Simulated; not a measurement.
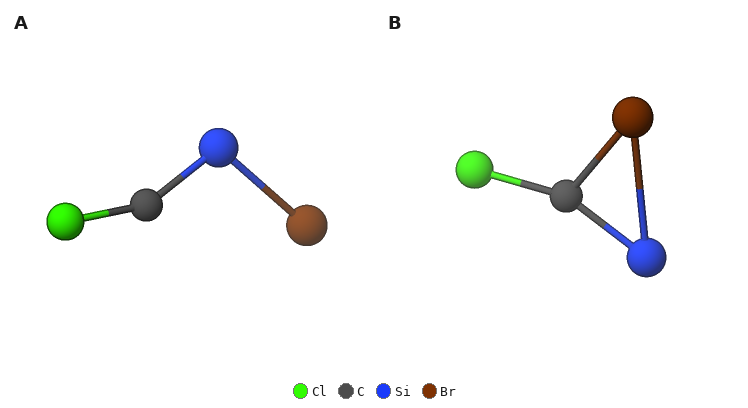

2 stationary structures of one formula. Geometries: PBE0-D4/def2-TZVP. Electronic energies: RHF-CCSD(T) (frozen core)/def2-TZVPP, without zero-point energy. No frequency run is at hand to confirm each as a minimum.

**Which structure is the most stable?**

B is lowest (Cs); A lies 0.122 eV above it (Cs).

Of two timed runs behind this (CCSD(T)/def2-TZVPP), the shorter took 38 s of wall time and the longer 47 s, on 2 threads of Intel Xeon Platinum 8259CL. Shared hosts; development build.
